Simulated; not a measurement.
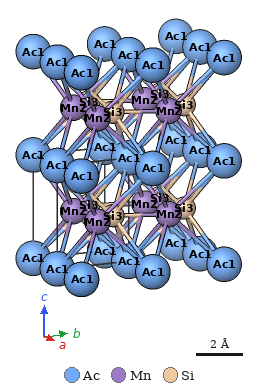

This is the input geometry for a relaxation of solid AcMnSi (built on the BaPtSb type). Style: ball-and-stick. Shown: the cell of the calculation, repeated 2 × 2 × 2 with one cell outlined, slightly off an axis.

Level of theory: DFT PBE, scalar-relativistic, plane waves, PAW.

The input:
```yaml
crystal:
  lattice:
    - [4.3410422675, -1.0e-10, 0.0]
    - [-2.1705211337, 3.7594528826, 0.0]
    - [0.0, 0.0, 4.5495453172]
  atoms:
    - { symbol: Ac, position: [0.0, 0.0, 0.0] }
    - { symbol: Mn, position: [0.6666666667, 0.3333333333, 0.5], spin: 3.7 }
    - { symbol: Si, position: [0.3333333333, 0.6666666667, 0.5] }
basis:
  ecutwfc: 600
  ecutrho_ratio: 5
kpoints:
  mp_grid: { grid: [10, 10, 8] }
hamiltonian:
  xc: pbe
scf:
  occupations: { method: gaussian, width: 0.05 }
  lower_state_search: "off"
output:
  forces: true
  stress: true
  eigenvalues: true
  populations: true
magnetization:
  spin_polarized: true
relax:
  f_tol: 0.01
  max_steps: 40
  cell: { stress_tol: 0.1, fix: [volume] }
checkpoint:
  read: start.run
  write: ck
  compress: false
  write_wavefunctions: false
  write_every: 100000
```

### Where does the relaxation end?

No atom moves by more than 0.005 Å relative to the cell. The drawn cell changes at constant volume: a = b 4.341 → 4.354 Å (+0.3 %), c 4.550 → 4.522 Å (−0.6 %). Among the contacts that change: Mn2–Si3 2.506 → 2.514 Å. The space group stays P-6m2 (No. 187). Over 2 accepted moves (3 points after the start) the energy falls by 0.3 meV per atom. All forces vanish by symmetry, so only the cell relaxes. The pressure goes from 0.15 to 0.11 GPa. At 1 point the geometry stayed and the basis and grid were re-selected for the new cell (energy shift of less than 0.05 meV per atom at most each time). The run took roughly 7 core-minutes on a shared host.

Final geometry:

```xyz
3
Lattice="4.3544 0.0000 0.0000 -2.1772 3.7710 0.0000 0.0000 0.0000 4.5217" Properties=species:S:1:pos:R:3 pbc="T T T"
Ac   -2.1772    3.7710    4.5217
Mn    2.1772    1.2570    2.2608
Si    0.0000    2.5140    2.2608
```
